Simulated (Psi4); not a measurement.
**CaH (SMILES [CaH]) at U-r2SCAN-3c/def2-mTZVPP (density fitting, scan variable r2)**

Wanted: the energy along one coordinate of CaH. 

The calculation is run with Psi4 1.11.

### Step 1. The structure to begin with

CaH: 2 atoms, total charge 0, spin state doublet. As SMILES, `[CaH]`. The shape comes from GFN2-xTB, which is rough for such elements, and wasn't checked as a minimum.

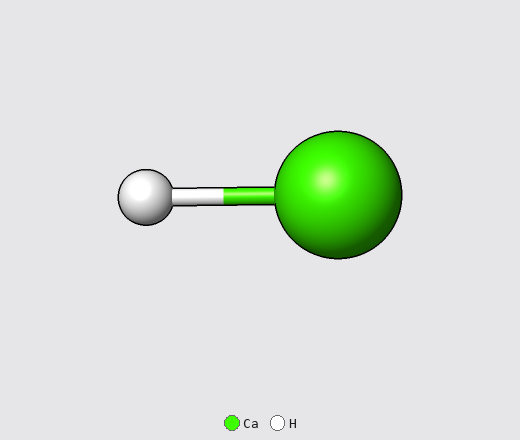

The structure, seen from a chosen angle (calcium green, hydrogen white).

### Step 2. An energy scan at U-r2SCAN-3c/def2-mTZVPP (density fitting, scan variable r2)

The input, input.dat:

```
memory 1600 mb

molecule m {
  0 2
  Ca
  H 1 R2

  R2 = 2.02988
  symmetry c1
}

set reference uks

values = [1.827, 1.962, 2.098, 2.233, 2.368, 2.504, 2.639]
energies = []
for x in values:
    m.R2 = x
    energies.append(energy("r2scan-3c"))
    clean()

print('        R2   E / Eh          dE / kcal/mol')
for x, en in zip(values, energies):
    print(f'  {x:8.3f}   {en:14.8f}  {(en - min(energies)) * 627.509474:10.3f}')
```

Started as:

```
$ psi4 input.dat output.dat -n 1
```

output.dat:

```text
Psi4 1.11 release

Molecule: Setting geometry variable R2 to 1.827000

   => Loading Basis Set <=

    Name: DEF2-MTZVPP
    Role: ORBITAL
    Keyword: BASIS

   => R2SCAN3C: Empirical Dispersion <=

        a1 =       0.420000
        a2 =       5.650000
       alp =      16.000000
        s6 =       1.000000
        s8 =       0.000000
        s9 =       2.000000
        ga =       2.000000
        gc =       1.000000
        wf =       6.000000

         ---------------------------------------------------------
                                   SCF
                              UKS Reference
                        1 Threads,   1525 MiB Core
         ---------------------------------------------------------

  ==> Geometry <==

    Molecular point group: c1
    Full point group: C_inf_v

    Geometry (in Angstrom), charge = 0, multiplicity = 2:

       Center              X                  Y                   Z               Mass
    ------------   -----------------  -----------------  -----------------  -----------------
         CA           0.000000000000     0.000000000000    -0.044942095257    39.962590863000
         H            0.000000000000     0.000000000000     1.782057904743     1.007825032230

  Running in c1 symmetry.

  Rotational constants: A = ************  B =      5.13749  C =      5.13749 [cm^-1]
  Rotational constants: A = ************  B = 154018.07794  C = 154018.07794 [MHz]
  Nuclear repulsion =    5.792853975588397

  Charge       = 0
  Multiplicity = 2
  Electrons    = 21
  Nalpha       = 11
  Nbeta        = 10

  ==> Algorithm <==

  SCF Algorithm Type is DF.
  DIIS enabled.
  MOM disabled.
  Fractional occupation disabled.
  Guess Type is SAD.
  Energy threshold   = 1.00e-06
  Density threshold  = 1.00e-06
  Integral threshold = 1.00e-12

  ==> Primary Basis <==

  Basis Set: DEF2-MTZVPP
    Blend: DEF2-MTZVPP
    Number of shells: 15
    Number of basis functions: 33
    Number of Cartesian functions: 35
    Spherical Harmonics?: true
    Max angular momentum: 2

  ==> DFT Potential <==

   => LibXC <=

    Version 7.1.2

   => Composite Functional: R2SCAN3C <=

    Deriv               =              1
    GGA                 =           TRUE
    Meta                =           TRUE

    Exchange Hybrid     =          FALSE
    MP2 Hybrid          =          FALSE

   => Exchange Functionals <=

    1.0000   XC_MGGA_X_R2SCAN

   => Correlation Functionals <=

    1.0000   XC_MGGA_C_R2SCAN

   => LibXC Density Thresholds  <==

    XC_MGGA_C_R2SCAN:  1.00E-15
    XC_MGGA_X_R2SCAN:  1.00E-11

   => Molecular Quadrature <=

    Radial Scheme          =       TREUTLER
    Pruning Scheme         =           NONE
    Nuclear Scheme         =       TREUTLER

    Blocking Scheme        =         OCTREE
    BS radius alpha        =              1
    Pruning alpha          =              1
    Radial Points          =             75
    Spherical Points       =            302
    Total Points           =          43183
    Total Blocks           =            400
    Max Points             =            256
    Max Functions          =             33
    Weights Tolerance      =       1.00E-15

   => Loading Basis Set <=

    Name: (DEF2-MTZVPP AUX)
    Role: JKFIT
    Keyword: DF_BASIS_SCF

  ==> Integral Setup <==

  DFHelper Memory: AOs need 0.002 GiB; user supplied 1.027 GiB.
  SCF_SUBTYPE=INCORE selected. In-core MEM_DF algorithm will be used.
  Using in-core AOs.

  ==> MemDFJK: Density-Fitted J/K Matrices <==

    J tasked:                   Yes
    K tasked:                    No
    wK tasked:                   No
    Memory [MiB]:              1051
    Algorithm:                 Core
    Schwarz Cutoff:           1E-12
    Mask sparsity (%):       0.0000
    Fitting Condition:        1E-10

   => Auxiliary Basis Set <=

  Basis Set: (DEF2-MTZVPP AUX)
    Blend: DEF2-UNIVERSAL-JKFIT
    Number of shells: 50
    Number of basis functions: 178
    Number of Cartesian functions: 223
    Spherical Harmonics?: true
    Max angular momentum: 4

  Cached 100.0% of DFT collocation blocks in 0.091 [GiB].

  Minimum eigenvalue in the overlap matrix is 3.5029211673E-02.
  Reciprocal condition number of the overlap matrix is 1.0803730868E-02.
    Using symmetric orthogonalization.

  ==> Pre-Iterations <==

  SCF Guess: Superposition of Atomic Densities via on-the-fly atomic UHF (no occupation information).

   -------------------------
    Irrep   Nso     Nmo
   -------------------------
     A         33      33
   -------------------------
    Total      33      33
   -------------------------

  ==> Iterations <==

                           Total Energy        Delta E     RMS |[F,P]|

   @DF-UKS iter SAD:  -677.79792037820619   -6.77798e+02   0.00000e+00
   @DF-UKS iter   1:  -678.03899945962303   -2.41079e-01   6.45779e-03 DIIS/ADIIS
   @DF-UKS iter   2:  -678.03333511169058    5.66435e-03   6.45519e-03 DIIS/ADIIS
   @DF-UKS iter   3:  -678.07781860843386   -4.44835e-02   1.39704e-03 DIIS/ADIIS
   @DF-UKS iter   4:  -678.07943814824466   -1.61954e-03   2.25878e-04 DIIS/ADIIS
   @DF-UKS iter   5:  -678.07956675378216   -1.28606e-04   8.92730e-05 DIIS
   @DF-UKS iter   6:  -678.07958001769737   -1.32639e-05   3.57369e-05 DIIS
   @DF-UKS iter   7:  -678.07958301945587   -3.00176e-06   8.32787e-06 DIIS
   @DF-UKS iter   8:  -678.07958311541393   -9.59581e-08   2.38913e-07 DIIS
  Energy and wave function converged.

  ==> Post-Iterations <==

   Electrons on quadrature grid:
      Nalpha   =   11.0000022546 ; deviation = 2.255e-06
      Nbeta    =   10.0000007489 ; deviation = 7.489e-07
      Ntotal   =   21.0000030035 ; deviation = 3.004e-06

[... 2 lines left out ...]
   @S^2 Observed:                7.520754576E-01
[... 46 lines left out ...]
  @DF-UKS Final Energy:  -678.07958311541393
[... 6 lines left out ...]
    DFT Exchange-Correlation Energy =     -36.4348396338980578
[... 26 lines left out ...]
 Dipole X            :         -0.0000000            0.0000000           -0.0000000
[... 68 lines left out ...]
                           Total Energy        Delta E     RMS |[F,P]|
[... 4 lines left out ...]
   @DF-UKS iter   3:  -678.08060926225778   -5.36195e-02   1.51418e-03 DIIS/ADIIS
[... 3 lines left out ...]
   @DF-UKS iter   7:  -678.08276132571166   -2.85032e-06   1.17481e-05 DIIS
[... 11 lines left out ...]
   @S^2 Expected:                7.500000000E-01
[... 4 lines left out ...]
    Final Occupation by Irrep:
[... 12 lines left out ...]
    Two-Electron Energy =                 291.7272372302421104
[... 3 lines left out ...]
    Total Energy =                       -678.0827615055992510
[... 72 lines left out ...]
    Weights Tolerance      =       1.00E-15
[... 23 lines left out ...]
   @DF-UKS iter   2:  -678.00696526779495    3.48212e-02   7.04677e-03 DIIS/ADIIS
[... 3 lines left out ...]
   @DF-UKS iter   6:  -678.08132345606850   -1.90304e-05   2.83192e-05 DIIS
[... 11 lines left out ...]
   @Spin Contamination Metric:   3.378611965E-03
[... 3 lines left out ...]
   @S   Observed:                5.000000000E-01
[... 13 lines left out ...]
    One-Electron Energy =                -937.9240919037879394
[... 3 lines left out ...]
    VV10 Nonlocal Energy =                  0.0000000000000000
[... 26 lines left out ...]
 Dipole Z            :         -3.1823991            1.9166055           -1.2657936
[... 86 lines left out ...]
   @DF-UKS iter   1:  -678.03579541227487   -2.75754e-01   5.75675e-03 DIIS/ADIIS
[... 3 lines left out ...]
   @DF-UKS iter   5:  -678.07690392690733   -2.57743e-04   8.26698e-05 DIIS
[... 3 lines left out ...]
   @DF-UKS iter   9:  -678.07693349092006   -4.07147e-09   6.13114e-07 DIIS
[... 11 lines left out ...]
   @S^2 Observed:                7.547951684E-01
[... 10 lines left out ...]
  @DF-UKS Final Energy:  -678.07693349092006
[... 6 lines left out ...]
    DFT Exchange-Correlation Energy =     -36.3776453091946124
[... 26 lines left out ...]
 Dipole X            :         -0.0000000            0.0000000           -0.0000000
[... 68 lines left out ...]
                           Total Energy        Delta E     RMS |[F,P]|
[... 4 lines left out ...]
   @DF-UKS iter   3:  -678.06817024721352   -1.78650e-01   1.72959e-03 DIIS/ADIIS
[... 3 lines left out ...]
   @DF-UKS iter   7:  -678.07075025946097   -6.51126e-06   2.27618e-05 DIIS
[... 3 lines left out ...]
  Energy and wave function converged.
[... 11 lines left out ...]
   @S   Expected:                5.000000000E-01
[... 13 lines left out ...]
    Nuclear Repulsion Energy =              4.4694021171452709
[... 3 lines left out ...]
    Empirical Dispersion Energy =          -0.0002636446725894
[... 26 lines left out ...]
 Dipole Y            :          0.0000000            0.0000000            0.0000000
[... 69 lines left out ...]
   @DF-UKS iter SAD:  -677.74698227523390   -6.77747e+02   0.00000e+00
[... 3 lines left out ...]
   @DF-UKS iter   4:  -678.05998561618958   -2.44697e-03   1.08147e-03 DIIS/ADIIS
[... 3 lines left out ...]
   @DF-UKS iter   8:  -678.06362150090661   -4.77314e-05   1.48431e-05 DIIS
[... 11 lines left out ...]
   @Spin Contamination Metric:   1.194592915E-02
[... 3 lines left out ...]
   @S   Observed:                5.000000000E-01
[... 13 lines left out ...]
    One-Electron Energy =                -935.8384266106146470
[... 3 lines left out ...]
    VV10 Nonlocal Energy =                  0.0000000000000000
[... 26 lines left out ...]
 Dipole Z            :         -3.8057898            2.2875025           -1.5182873
[... 1 line left out ...]

 ------------------------------------------------------------------------------------

	total time  =          2 seconds =       0.03 minutes
Molecule: Setting geometry variable R2 to 2.639000

  ==> Geometry <==

    Molecular point group: c1
    Full point group: C_inf_v

    Geometry (in Angstrom), charge = 0, multiplicity = 2:

       Center              X                  Y                   Z               Mass
    ------------   -----------------  -----------------  -----------------  -----------------
         CA           0.000000000000     0.000000000000    -0.064916359816    39.962590863000
         H            0.000000000000     0.000000000000     2.574083640184     1.007825032230

  Running in c1 symmetry.

  Rotational constants: A = ************  B =      2.46235  C =      2.46235 [cm^-1]
  Rotational constants: A = ************  B =  73819.31546  C =  73819.31546 [MHz]
  Nuclear repulsion =    4.010437367715044

  Charge       = 0
  Multiplicity = 2
  Electrons    = 21
  Nalpha       = 11
  Nbeta        = 10

   => Molecular Quadrature <=

    Radial Scheme          =       TREUTLER
    Pruning Scheme         =           NONE
    Nuclear Scheme         =       TREUTLER

    Blocking Scheme        =         OCTREE
    BS radius alpha        =              1
    Pruning alpha          =              1
    Radial Points          =             75
    Spherical Points       =            302
    Total Points           =          43280
    Total Blocks           =            402
    Max Points             =            252
    Max Functions          =             33
    Weights Tolerance      =       1.00E-15

  ==> Integral Setup <==

  DFHelper Memory: AOs need 0.002 GiB; user supplied 1.029 GiB.
  SCF_SUBTYPE=INCORE selected. In-core MEM_DF algorithm will be used.
  Using in-core AOs.

  ==> MemDFJK: Density-Fitted J/K Matrices <==

    J tasked:                   Yes
    K tasked:                    No
    wK tasked:                   No
    Memory [MiB]:              1053
    Algorithm:                 Core
    Schwarz Cutoff:           1E-12
    Mask sparsity (%):       0.0000
    Fitting Condition:        1E-10

   => Auxiliary Basis Set <=

  Basis Set: (DEF2-MTZVPP AUX)
    Blend: DEF2-UNIVERSAL-JKFIT
    Number of shells: 50
    Number of basis functions: 178
    Number of Cartesian functions: 223
    Spherical Harmonics?: true
    Max angular momentum: 4

  Cached 100.0% of DFT collocation blocks in 0.089 [GiB].

  Minimum eigenvalue in the overlap matrix is 4.1422811360E-02.
  Reciprocal condition number of the overlap matrix is 1.4258169555E-02.
    Using symmetric orthogonalization.

  ==> Iterations <==

                           Total Energy        Delta E     RMS |[F,P]|

   @DF-UKS iter SAD:  -677.74205316787936   -6.77742e+02   0.00000e+00
   @DF-UKS iter   1:  -678.00179509357179   -2.59742e-01   5.75243e-03 DIIS/ADIIS
   @DF-UKS iter   2:  -677.48430024268180    5.17495e-01   1.07117e-02 DIIS/ADIIS
   @DF-UKS iter   3:  -678.04818623257995   -5.63886e-01   2.49040e-03 DIIS/ADIIS
   @DF-UKS iter   4:  -678.04913305818673   -9.46826e-04   1.56639e-03 DIIS/ADIIS
   @DF-UKS iter   5:  -678.05470865908615   -5.57560e-03   5.92802e-04 DIIS/ADIIS
   @DF-UKS iter   6:  -678.05567347819181   -9.64819e-04   3.05338e-04 DIIS/ADIIS
   @DF-UKS iter   7:  -678.05600576687050   -3.32289e-04   1.18572e-04 DIIS/ADIIS
   @DF-UKS iter   8:  -678.05612106263345   -1.15296e-04   3.00866e-05 DIIS
   @DF-UKS iter   9:  -678.05612498047128   -3.91784e-06   4.60977e-06 DIIS
   @DF-UKS iter  10:  -678.05612506116495   -8.06937e-08   1.76020e-06 DIIS
   @DF-UKS iter  11:  -678.05612507260457   -1.14396e-08   3.84925e-07 DIIS
  Energy and wave function converged.

  ==> Post-Iterations <==

   Electrons on quadrature grid:
      Nalpha   =   11.0000008257 ; deviation = 8.257e-07
      Nbeta    =   10.0000004843 ; deviation = 4.843e-07
      Ntotal   =   21.0000013100 ; deviation = 1.310e-06

   @Spin Contamination Metric:   1.999903707E-02
   @S^2 Expected:                7.500000000E-01
   @S^2 Observed:                7.699990371E-01
   @S   Expected:                5.000000000E-01
   @S   Observed:                5.000000000E-01

    Orbital Energies [Eh]
    ---------------------

    Alpha Occupied:

       1A   -145.029978     2A    -15.342553     3A    -12.458313
       4A    -12.458313     5A    -12.457089     6A     -1.784646
       7A     -1.070411     8A     -1.070411     9A     -1.062665
      10A     -0.188733    11A     -0.139240

    Alpha Virtual:

      12A     -0.062371    13A     -0.062371    14A     -0.059629
      15A     -0.059613    16A     -0.055388    17A     -0.022250
      18A     -0.022250    19A      0.067207    20A      0.073248
      21A      0.154025    22A      0.154063    23A      0.159648
      24A      0.159648    25A      0.212208    26A      0.787494
      27A      0.787494    28A      0.823673    29A      1.029991
      30A      1.271287    31A      1.919233    32A      1.919233
      33A      1.991908

    Beta Occupied:

       1A   -145.029286     2A    -15.341923     3A    -12.457775
       4A    -12.457775     5A    -12.455906     6A     -1.782189
       7A     -1.068424     8A     -1.068424     9A     -1.058497
      10A     -0.161324

    Beta Virtual:

      11A     -0.081915    12A     -0.035899    13A     -0.035891
      14A     -0.035513    15A     -0.035513    16A     -0.028342
      17A      0.002403    18A      0.002403    19A      0.073242
[... 4 lines of this table left out ...]
      32A      2.002837    33A      2.073153

    Final Occupation by Irrep:
              A
    DOCC [    10 ]
    SOCC [     1 ]
    NA   [    11 ]
    NB   [    10 ]

  @DF-UKS Final Energy:  -678.05612507260457

   => Energetics <=

    Nuclear Repulsion Energy =              4.0104373677150438
    One-Electron Energy =                -935.2789274636409118
    Two-Electron Energy =                 289.5502174614529167
    DFT Exchange-Correlation Energy =     -36.3373796720244471
    Empirical Dispersion Energy =          -0.0004727661071944
    VV10 Nonlocal Energy =                  0.0000000000000000
    Total Energy =                       -678.0561250726045728

  UHF NO Occupations:
  HONO-2 :    9  A 1.9999734
  HONO-1 :   10  A 1.9900253
  HONO-0 :   11  A 1.0000000
  LUNO+0 :   12  A 0.0099747
  LUNO+1 :   13  A 0.0000266
  LUNO+2 :   14  A 0.0000266
  LUNO+3 :   15  A 0.0000200

Computation Completed

Properties will be evaluated at   0.000000,   0.000000,   0.000000 [a0]

Properties computed using the SCF density matrix

 Multipole Moments:

 ------------------------------------------------------------------------------------
     Multipole            Electronic (a.u.)      Nuclear  (a.u.)        Total (a.u.)
 ------------------------------------------------------------------------------------

 L = 1.  Multiply by 2.5417464519 to convert [e a0] to [Debye]
 Dipole X            :          0.0000000            0.0000000            0.0000000
 Dipole Y            :          0.0000000            0.0000000            0.0000000
 Dipole Z            :         -3.9716697            2.4108303           -1.5608394
 Magnitude           :                                                    1.5608394

 ------------------------------------------------------------------------------------

	total time  =          3 seconds =       0.05 minutes

    Psi4 run time: 0:00:18.21

[set-up sections that repeat, and orbital energies of the middle runs, are left out above]
```

Standard output:

```text
R2   E / Eh          dE / kcal/mol
     1.827    -678.07958312       1.994
     1.962    -678.08276151       0.000
     2.098    -678.08132611       0.901
     2.233    -678.07693349       3.657
     2.368    -678.07075143       7.536
     2.504    -678.06362256      12.010
     2.639    -678.05612507      16.715
```

Run time: 20 s. Hardware: 1 thread of Intel Xeon Platinum 8488C (Sapphire Rapids), shared host; peak memory 0.4 GiB.

The scan, from its lowest point:

| H2–Ca1 (Å) | energy (kJ/mol) |
| --- | --- |
| 1.827 | 8.3 |
| 1.962 | 0.0 |
| 2.098 | 3.8 |
| 2.233 | 15.3 |
| 2.368 | 31.5 |
| 2.504 | 50.2 |
| 2.639 | 69.9 |

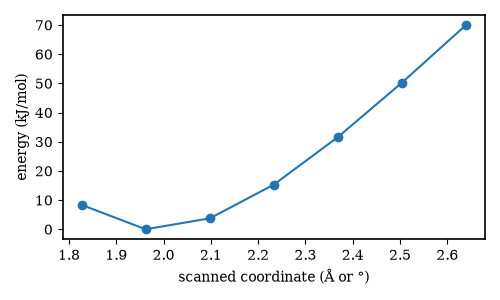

Energy along the scan.
